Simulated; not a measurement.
AlGaP2 (zincblende [001] superlattice), computed twice by G0W0.

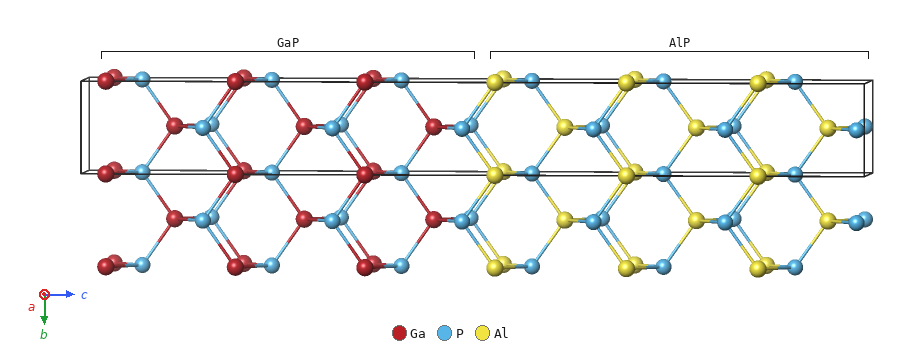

The structure (gallium red, phosphorus blue, aluminium yellow). 1×2×1 cells are drawn. Some periodic images of atoms are drawn too.

The cell holds 24 atoms: 6 Ga, 12 P and 6 Al. Its edges and angles: a = 3.830 Å, b = 3.830 Å, c = 32.440 Å, α = 90.0°, β = 90.0°, γ = 90.0°. It derives from GaP. Regions: GaP, 12 atoms (6 Ga and 6 P); AlP, 12 atoms (6 Al and 6 P). The structure's axis is c.

```xyz
24
Lattice="3.8300 0.0000 0.0000 0.0000 3.8300 0.0000 0.0000 0.0000 32.4398" Properties=species:S:1:pos:R:3 pbc="T T T"
Ga    0.0000    0.0000    0.7278
P     1.9150    0.0000    2.0695
Ga    1.9150    1.9150    3.4102
P     0.0000    1.9150    4.7512
Ga    0.0000    0.0000    6.0923
P     1.9150    0.0000    7.4334
Ga    1.9150    1.9150    8.7745
P     0.0000    1.9150   10.1157
Ga    0.0000    0.0000   11.4567
P     1.9150    0.0000   12.7974
Ga    1.9150    1.9150   14.1391
P     0.0000    1.9150   15.4857
Al    0.0000    0.0000   16.8427
P     1.9150    0.0000   18.2040
Al    1.9150    1.9150   19.5663
P     0.0000    1.9150   20.9287
Al    0.0000    0.0000   22.2910
P     1.9150    0.0000   23.6533
Al    1.9150    1.9150   25.0156
P     0.0000    1.9150   26.3779
Al    0.0000    0.0000   27.7403
P     1.9150    0.0000   29.1026
Al    1.9150    1.9150   30.4639
P     0.0000    1.9150   31.8209
```

The structure was relaxed with LDA. The runs that relaxed it are not among those shown. PAW set soft_2, made with PBE.

The first (start LDA, 4×4×1 mesh, 1420 empty bands, screening to 120 eV; 1 × NVIDIA H100 80GB HBM3 (shared by 6 runs) with 3 threads of AMD EPYC 7R13 (Zen 3), shared host) gave, on its mesh: starting gap 1.13 eV, G0W0 gap 1.81 eV, RPA ε∞ (mean) 10.80, 1.9 min.

The second gave: starting gap 1.13 eV, G0W0 gap 1.57 eV, RPA ε∞ (mean) 11.00, 25 s.

What was changed in the input? Choose among start, files, mesh, bands and cutoff, frequency model or another key.

Changed: empty bands from 1420 to 359 and screening cutoff (eV) from 120.0 to 48. The starting gap stayed, which rules out the functional and points to the GW step. Other changes could give like numbers; this is the one that was made.

Limits: not at the basis limit; no spin-orbit coupling; coarse k mesh.

[Paths, hosts, dates, memory and timing lines, banners, echoed tables and standing remarks are left out of the program output.]

[Logs are printed without paths, hosts, clocks, repeated set-up lines and the standing remarks that a program may print on its own settings, such as how far it seeks lower states.]

[Runs of the session that timed out or met a known fault of the program may be left out.]

[Cells called generated may have been cut or substituted from an entry of the Crystallography Open Database or the Materials Project.]

[Hosts, paths, dates, database ids (printed as entryN), source tags and the programs' standing remarks are cut or masked in the printed files.]
